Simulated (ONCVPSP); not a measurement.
# Ce: generating and testing an ONCV potential

Task: generate the file, and judge it by its errors in other configurations, its logarithmic derivatives, its ghosts and its cutoff.

Method: ONCVPSP 4.0.1.1 (patched build), LDA (Perdew-Wang 92), scalar-relativistic.

## (1) The design

The settings as typed:

| Property | Result |
| --- | --- |
| element | cerium (Ce, Z = 58) |
| type | optimised norm-conserving Vanderbilt (ONCV) |
| frozen core | [Kr] 4d10 |
| valence charge | 12 |
| reference configuration | 4f1 5s2 5p6 5d1 6s2 |
| partial waves | 5s+6s: rc 2.85 bohr, ncon 4, nbas 8, qcut 4 1/bohr, 2 projectors; 5p: rc 2.25 bohr, ncon 4, nbas 8, qcut 5 1/bohr, 2 projectors, debl 1 Ha; 5d: rc 2.50 bohr, ncon 3, nbas 7, qcut 3.4 1/bohr, 2 projectors, debl 0.6 Ha; 4f: rc 1.35 bohr, ncon 4, nbas 9, qcut 12.2 1/bohr, local |
| local potential | the f channel |
| core correction | Teter function, fcfact 5.5, rcfact 1.2 |

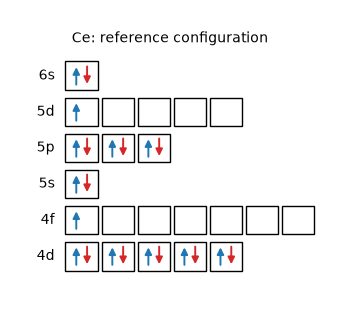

The outer shells as boxes. The arrows follow Hund's rule for the drawing; the calculation itself is spin-unpolarised.

## (2) The generation run

The input, Ce.dat:

```
# ATOM AND REFERENCE CONFIGURATION
# atsym  z   nc   nv     iexc    psfile
  Ce 58.00    9    5  -001012      upf
#
#   n    l    f
    1    0    2.00
    2    0    2.00
    2    1    6.00
    3    0    2.00
    3    1    6.00
    3    2   10.00
    4    0    2.00
    4    1    6.00
    4    2   10.00
    4    3    1.00
    5    0    2.00
    5    1    6.00
    5    2    1.00
    6    0    2.00
#
# PSEUDOPOTENTIAL AND OPTIMIZATION
# lmax
    3
#
#   l,   rc,      ep,       ncon, nbas, qcut
    0    2.85    0.00    4    8    4.00
    1    2.25    0.00    4    8    5.00
    2    2.50    0.00    3    7    3.40
    3    1.35    0.00    4    9   12.20
#
# LOCAL POTENTIAL
# lloc, lpopt,  rc(5),   dvloc0
    3    5    1.35    0.00
#
# VANDERBILT-KLEINMAN-BYLANDER PROJECTORs
# l, nproj, debl
    0    2    0.30
    1    2    1.00
    2    2    0.60
    3    0    1.90
#
# MODEL CORE CHARGE
# icmod, fcfact, rcfact
    3    5.50    1.20
#
# LOG DERIVATIVE ANALYSIS
# epsh1, epsh2, depsh
   -3.00    5.00    0.02
#
# OUTPUT GRID
# rlmax, drl
    6.00    0.01
#
# TEST CONFIGURATIONS
# ncnf
    4
# nvcnf
#   n    l    f
    5
    4    3    1.00
    5    0    2.00
    5    1    6.00
    5    2    1.00
    6    0    1.00
#
    5
    4    3    1.00
    5    0    2.00
    5    1    6.00
    5    2    1.00
    6    0    0.00
#
    5
    4    3    1.00
    5    0    2.00
    5    1    6.00
    5    2    0.00
    6    0    0.00
#
    5
    4    3    0.00
    5    0    2.00
    5    1    6.00
    5    2    1.00
    6    0    2.00
#
```

Started as:

```console
$ oncvpsp.x < Ce.dat > Ce.out
```

Output in Ce.out (without the consistency checks and plot data):

```text
ONCVPSP  (Optimized Norm-Conservinng Vanderbilt PSeudopotential)
scalar-relativistic version 4.0.1.1, modified

#   n    l    f        energy (Ha)
    1    0    2.00    -1.4784209E+03
    2    0    2.00    -2.3675652E+02
    2    1    6.00    -2.1214436E+02
    3    0    2.00    -5.0964368E+01
    3    1    6.00    -4.3136207E+01
    3    2   10.00    -3.1987033E+01
    4    0    2.00    -1.0297971E+01
    4    1    6.00    -7.7403921E+00
    4    2   10.00    -4.0585227E+00
    4    3    1.00    -2.0629461E-01
    5    0    2.00    -1.4967710E+00
    5    1    6.00    -8.5635994E-01
    5    2    1.00    -1.1686075E-01
    6    0    2.00    -1.4262584E-01

Reference configufation results
  iterations    27
  all-electron total energy (Ha)   -8.85388671D+03

Begin loop to  construct optimized pseudo wave functions
and semi-local pseudopoentials for all angular momenta

Calculating optimized projector #   1

 for l=   0

    Fraction of norm inside rc  0.985821
    Optimizing pswf for qcut=   4.00 a_B^-1,  ecut=   8.00 Ha
    Residual kinetic energy error=  3.51D-06 Ha

    Energy error per electron        Cutoff
         Ha          eV             Ha
         0.01000     0.27211        2.14
         0.00100     0.02721        3.02
         0.00010     0.00272        6.03
         0.00001     0.00027        7.37

Calculating optimized projector #   2

 for l=   0

    Fraction of norm inside rc  0.140512
    Optimizing pswf for qcut=   4.00 a_B^-1,  ecut=   8.00 Ha
    Residual kinetic energy error=  1.83D-05 Ha

    Energy error per electron        Cutoff
         Ha          eV             Ha
         0.01000     0.27211        1.82
         0.00100     0.02721        4.43
         0.00010     0.00272        6.73
         0.00001     0.00027       10.42

   Wellstate for l =  1  n =  6
     eigenvalue =   0.1436
     asymptotic potential =   0.6436
     half-point radius =  5.1142

Calculating optimized projector #   1

 for l=   1

    Fraction of norm inside rc  0.807767
    Optimizing pswf for qcut=   5.01 a_B^-1,  ecut=  12.53 Ha
    Residual kinetic energy error=  4.32D-05 Ha

    Energy error per electron        Cutoff
         Ha          eV             Ha
         0.01000     0.27211        3.90
         0.00100     0.02721        8.75
         0.00010     0.00272       11.58
         0.00001     0.00027       33.27

Calculating optimized projector #   2

 for l=   1

    Fraction of norm inside rc  0.101536
    Optimizing pswf for qcut=   5.01 a_B^-1,  ecut=  12.53 Ha
    Residual kinetic energy error=  4.49D-05 Ha

    Energy error per electron        Cutoff
         Ha          eV             Ha
         0.01000     0.27211        3.61
         0.00100     0.02721        8.37
         0.00010     0.00272       11.58
         0.00001     0.00027       19.48

   Wellstate for l =  2  n =  6
     eigenvalue =   0.4831
     asymptotic potential =   0.9831
     half-point radius =  5.3372

Calculating optimized projector #   1

 for l=   2

    Fraction of norm inside rc  0.435002
    Optimizing pswf for qcut=   3.39 a_B^-1,  ecut=   5.75 Ha
    Residual kinetic energy error=  1.01D-03 Ha

    Energy error per electron        Cutoff
         Ha          eV             Ha
         0.01000     0.27211        4.17
         0.00100     0.02721        5.77
         0.00010     0.00272       17.99
         0.00001     0.00027       35.19

Calculating optimized projector #   2

 for l=   2

    Fraction of norm inside rc  0.219762
    Optimizing pswf for qcut=   3.39 a_B^-1,  ecut=   5.75 Ha
    Residual kinetic energy error=  2.11D-03 Ha

    Energy error per electron        Cutoff
         Ha          eV             Ha
         0.01000     0.27211        4.62
         0.00100     0.02721        6.32
         0.00010     0.00272       11.54
         0.00001     0.00027       36.95

Calculating optimized projector #   1

 for l=   3

    Fraction of norm inside rc  0.741891
    Optimizing pswf for qcut=  12.19 a_B^-1,  ecut=  74.32 Ha
    Residual kinetic energy error=  2.51D-05 Ha

    Energy error per electron        Cutoff
         Ha          eV             Ha
         0.01000     0.27211       55.88
         0.00100     0.02721       63.93
         0.00010     0.00272       70.08
         0.00001     0.00027      116.20

Construct Vanderbilt / Kleinmman-Bylander projectors

B matrix Hermiticity error, ll=   0
   1   2    9.4860E-05

  Orthonormal projector coefficients  1.8542E+01  8.3352E-01

B matrix Hermiticity error, ll=   1
   1   2    8.3841E-05

  Orthonormal projector coefficients  1.4281E+01  8.3273E-01

B matrix Hermiticity error, ll=   2
   1   2    3.5666E-05

  Orthonormal projector coefficients  1.1120E+01  1.1300E+00

Model core correction analysis
  based on d2Exc/dn_idn_j

d2excae - all-electron derivatives

   -1.784130D-02   -1.348967D-02   -1.075328D-02   -4.549000D-03
   -1.677750D-03
   -1.348938D-02   -2.342849D-02   -2.085070D-02   -9.117405D-03
   -2.005365D-03
   -1.075304D-02   -2.085072D-02   -2.080645D-02   -1.209937D-02
   -3.260053D-03
   -4.548824D-03   -9.117393D-03   -1.209921D-02   -1.609092D-02
   -1.292766D-02
   -1.677573D-03   -2.005321D-03   -3.259740D-03   -1.292417D-02
   -2.113628D-02

d2excps - pseudofunction derivatives with no core correction

   -7.256388D-02   -4.164537D-02   -2.145702D-02   -5.972367D-03
   -4.189427D-03
   -4.165702D-02   -3.449925D-02   -2.427618D-02   -9.389003D-03
   -3.158275D-03
   -2.146114D-02   -2.427653D-02   -2.454608D-02   -1.331390D-02
   -3.527193D-03
   -5.972648D-03   -9.389025D-03   -1.331384D-02   -1.668396D-02
   -1.295983D-02
   -4.190784D-03   -3.158532D-03   -3.526896D-03   -1.295635D-02
   -2.125174D-02

rms 2nd derivative error    1.413211E-02

rmatch, rhocmatch    1.1656    3.9043

Teter function model core charge with specified parameters

d2excps - pseudofunction derivatives with core correction

   -4.042453D-02   -2.557274D-02   -1.566696D-02   -5.211866D-03
   -2.690017D-03
   -2.557347D-02   -2.391808D-02   -2.020911D-02   -8.717089D-03
   -2.205293D-03
   -1.566709D-02   -2.020894D-02   -2.212091D-02   -1.281073D-02
   -3.224538D-03
   -5.211739D-03   -8.716989D-03   -1.281061D-02   -1.655747D-02
   -1.291821D-02
   -2.689950D-03   -2.205241D-03   -3.224223D-03   -1.291473D-02
   -2.116055D-02

rms 2nd derivative error    5.857212E-03

Pseudoatom total energy  -39.469399

Diagnostic tests using Vanderbilt-Kleinman-Bylander pseudopotentials
  1 or more projectors used as specified by nproj input data

   l    rcore       rmatch      e in        delta e   norm test  slope test

   0   2.8592428   2.9460556  -1.4967710   0.0000005   1.0001114   1.0001009
   0   2.8592428   2.9460556  -0.1426258   0.0000003   1.0000142   1.0000111

   1   2.2507736   2.3191120  -0.8563599  -0.0000015   1.0000851   1.0000932
   1   2.2507736   2.3191120   0.1436400   0.0000033   1.0001919   1.0001919

   2   2.5066602   2.5827678  -0.1168608  -0.0000248   0.9999960   0.9995763
   2   2.5066602   2.5827678   0.4831392  -0.0000259   1.0000972   1.0000972

   3   1.3536408   1.3947403  -0.2062946   0.0000091   1.0000066   0.9999774

 Testing for bound ghosts
   n   l    E NL Schr. Eq   E Basis Diag.   E Cutoff

       0                      -10.312945     32.50  WARNING - GHOST(-)
   1   0       -1.496771       -1.493054     32.50
   2   0       -0.142626       -0.136258     32.50

       1                       -3.610433     59.87  WARNING - GHOST(-)
   2   1       -0.856361       -0.856090     59.87

   3   2       -0.116886       -0.113087     40.96

 Testing for highly-localized positive-energy ghosts
       l    <radius>/rc     E Basis Diag.   E Cutoff

       2        0.537360        3.272678     40.96  WARNING - GHOST(+)

Test configuration 0

   n   l     f        eae           eps        diff
   1   0  2.0000-1478.42092965
   2   0  2.0000 -236.75651738
   2   1  6.0000 -212.14435641
   3   0  2.0000  -50.96436768
   3   1  6.0000  -43.13620686
   3   2 10.0000  -31.98703324
   4   0  2.0000  -10.29797145
   4   1  6.0000   -7.74039210
   4   2 10.0000   -4.05852269
   4   3  1.0000   -0.20629461   -0.20628548    9.13D-06
   5   0  2.0000   -1.49677099   -1.49677051    4.86D-07
   5   1  6.0000   -0.85635994   -0.85636141   -1.47D-06
   5   2  1.0000   -0.11686075   -0.11688558   -2.48D-05
   6   0  2.0000   -0.14262584   -0.14262551    3.29D-07

    Total energies and differences
      AE_ref= -8.85388671D+03  AE_tst= -8.85388671D+03  dif=  0.00D+00
      PS_ref= -3.94693989D+01  PS_tst= -3.94693989D+01  dif= -1.07D-13
      PSP excitation error=  1.07D-13

Test configuration 1

   n   l     f        eae           eps        diff
   1   0  2.0000-1478.64279825
   2   0  2.0000 -236.97752618
   2   1  6.0000 -212.36541211
   3   0  2.0000  -51.18521955
   3   1  6.0000  -43.35706113
   3   2 10.0000  -32.20786842
   4   0  2.0000  -10.51867157
   4   1  6.0000   -7.96107063
   4   2 10.0000   -4.27912661
   4   3  1.0000   -0.42611585   -0.42796562   -1.85D-03
   5   0  2.0000   -1.71645617   -1.71755274   -1.10D-03
   5   1  6.0000   -1.07510481   -1.07524125   -1.36D-04
   5   2  1.0000   -0.32152603   -0.32141622    1.10D-04
   6   0  1.0000   -0.32146457   -0.32156051   -9.59D-05

    Total energies and differences
      AE_ref= -8.85388671D+03  AE_tst= -8.85365647D+03  dif=  2.30D-01
      PS_ref= -3.94693989D+01  PS_tst= -3.92390787D+01  dif=  2.30D-01
      PSP excitation error= -7.92D-05

Test configuration 2

   n   l     f        eae           eps        diff
   1   0  2.0000-1478.90121945
   2   0  2.0000 -237.23467297
   2   1  6.0000 -212.62262673
   3   0  2.0000  -51.44197493
   3   1  6.0000  -43.61382067
   3   2 10.0000  -32.46462571
   4   0  2.0000  -10.77499307
   4   1  6.0000   -8.21733889
   4   2 10.0000   -4.53524333
   4   3  1.0000   -0.68057894   -0.68558440   -5.01D-03
   5   0  2.0000   -1.97023903   -1.97332814   -3.09D-03
   5   1  6.0000   -1.32661440   -1.32711250   -4.98D-04
   5   2  1.0000   -0.55224299   -0.55198729    2.56D-04

    Total energies and differences
      AE_ref= -8.85388671D+03  AE_tst= -8.85323969D+03  dif=  6.47D-01
      PS_ref= -3.94693989D+01  PS_tst= -3.88220026D+01  dif=  6.47D-01
      PSP excitation error= -3.82D-04

Test configuration 3

   n   l     f        eae           eps        diff
   1   0  2.0000-1479.29555033
   2   0  2.0000 -237.63236446
   2   1  6.0000 -213.02016263
   3   0  2.0000  -51.83651072
   3   1  6.0000  -44.00837824
   3   2 10.0000  -32.85984469
   4   0  2.0000  -11.16667117
   4   1  6.0000   -8.60882629
   4   2 10.0000   -4.92643554
   4   3  1.0000   -1.06519900   -1.06442303    7.76D-04
   5   0  2.0000   -2.34853490   -2.34946309   -9.28D-04
   5   1  6.0000   -1.69402310   -1.69341432    6.09D-04

    Total energies and differences
      AE_ref= -8.85388671D+03  AE_tst= -8.85252917D+03  dif=  1.36D+00
      PS_ref= -3.94693989D+01  PS_tst= -3.81118607D+01  dif=  1.36D+00
      PSP excitation error= -3.22D-06

Test configuration 4

   n   l     f        eae           eps        diff
   1   0  2.0000-1479.00819448
   2   0  2.0000 -237.37515360
   2   1  6.0000 -212.75799886
   3   0  2.0000  -51.62949395
   3   1  6.0000  -43.80016082
   3   2 10.0000  -32.64672782
   4   0  2.0000  -10.92548362
   4   1  6.0000   -8.35836016
   4   2 10.0000   -4.65903129
   5   0  2.0000   -1.92860598   -1.95686807   -2.83D-02
   5   1  6.0000   -1.25400532   -1.25152875    2.48D-03
   5   2  1.0000   -0.42499025   -0.41746952    7.52D-03
   6   0  2.0000   -0.37083489   -0.37306079   -2.23D-03

    Total energies and differences
      AE_ref= -8.85388671D+03  AE_tst= -8.85341972D+03  dif=  4.67D-01
      PS_ref= -3.94693989D+01  PS_tst= -3.90114012D+01  dif=  4.58D-01
      PSP excitation error=  8.99D-03
```

Wall time 4.2 s (1 thread of AMD EPYC 9R45, shared host).

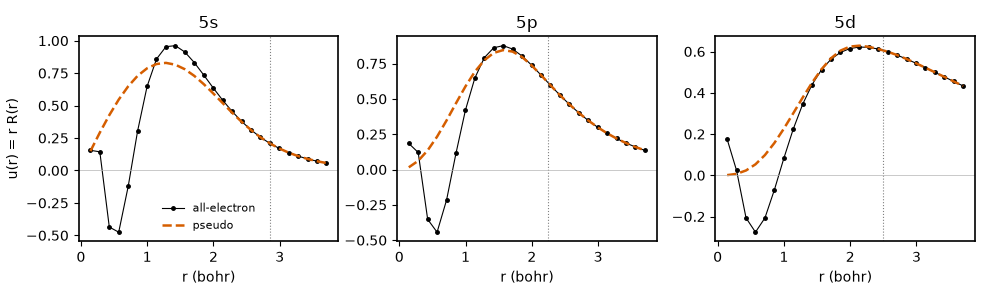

Bound waves of the atom and their pseudo partners (5s, 5p, 5d), with the matching radii dotted. The curves join 26 sampled radii, too few to resolve the innermost nodes.

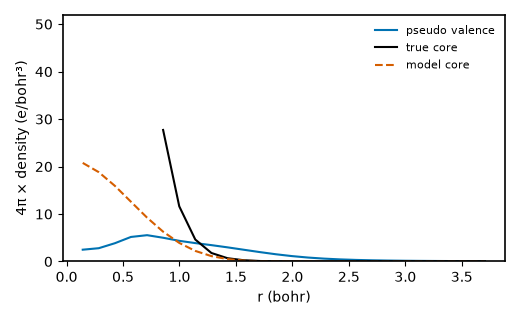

Valence density, true core and model core. The true core is left out near the nucleus, where the program caps it.

## (3) The configuration tests of the same run

Excitation and ionisation energies from 4f1 5s2 5p6 5d1 6s2, with the error of the potential.

```csv
valence configuration,charge,ΔE all-electron (eV),error AE − PS (meV)
4f1 5s2 5p6 5d1 6s1,+1,6.265,-2.2
4f1 5s2 5p6 5d1 6s0,+2,17.606,-10
4f1 5s2 5p6 5d0 6s0,+3,36.940,-0.1
4f0 5s2 5p6 5d1 6s2,+1,12.707,+245
```

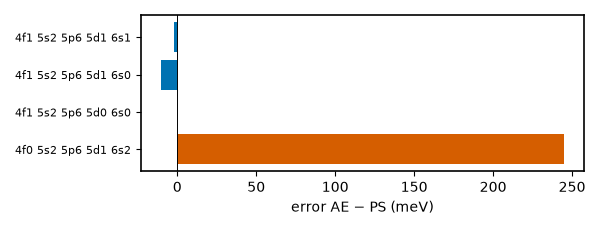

Error of the potential in each test configuration.

## (4) Scattering by logarithmic derivatives

Taken from the files of the generation run. The phase is arctan(r·R′/R) of the radial function R, unwrapped, with energies in Ha. A pole is an energy at which the radial function vanishes at the test radius. The pseudo phase is shifted by a multiple of π to meet the all-electron one at the reference energy. Levels narrower than the energy grid can be missing from the poles. The last column is the largest difference on the grid between −0.5 and +0.5 Ha.

```tsv
channel	radius (bohr)	reference (Ha)	poles AE	poles PS	window around the reference with phases within 0.05 rad (Ha)	largest difference near zero (rad)
s	2.89	-0.14	-1.44, 1.62	-1.44, 1.48, 3.07	below 1.8	0.002
p	2.28	-0.86	-0.26	-0.26, 4.84	the whole range	0.000
d	2.54	-0.12	0.71, 4.89	0.71, 3.29	below 2.1	0.000
f	1.37	-0.21	0.71	0.84	-0.7 to 1.1	0.013
```

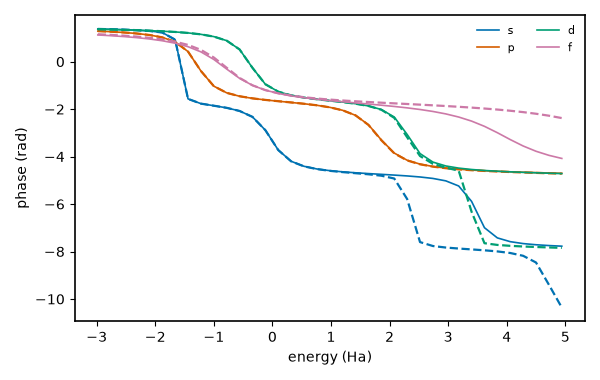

Phases by channel: all-electron solid, pseudo dashed.

## (5) Plane-wave cutoff and ghosts

Read off the output, the cutoffs (Ha) at which the residual kinetic energy of the hardest occupied pseudo-wave falls to 1 and 0.1 mHa per electron: 64 Ha and 70 Ha.

The program's own ghost test: GHOST(-) flagged for s at -280.6 eV, p at -98.2 eV; GHOST(+) flagged for d at 89.1 eV.

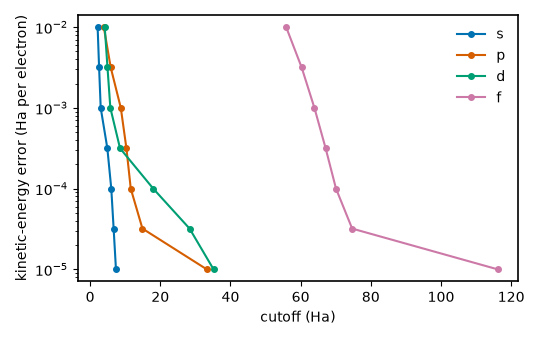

Convergence profile of the first projector's wave in each channel.

## (6) What came out

```
                                                quantity                              value
  cutoffs for 1 and 0.1 mHa per electron, occupied waves                    64 Ha and 70 Ha
                                            bound ghosts    s at -280.63 eV, p at -98.24 eV
                                          GHOST(+) flags                         d at 89 eV
                            largest test error (AE − PS)  +245 meV, for 4f0 5s2 5p6 5d1 6s2
largest phase difference near zero energy, channels read                          0.013 rad
 rms error of d²Exc/dn², without and with the model core                 14.13 and 5.86 mHa
```

In words: It has a bound ghost (s, p), a state that the atom doesn't have, and that rules the file out. Close by lies the frozen 4s level (-280.2 eV). The worst unpolarised test, 4f0 5s2 5p6 5d1 6s2, is off by 245 meV on 12.7 eV; by total energies transferability rates as poor. By its cutoff, 64 Ha for the looser tolerance, it is hard. At the looser tolerance the 4f wave is the slowest; 5p needs 9 Ha. Near zero energy the phases of the channels with partial waves agree within 0.013 rad. The program also flags highly localised states, GHOST(+) (d).
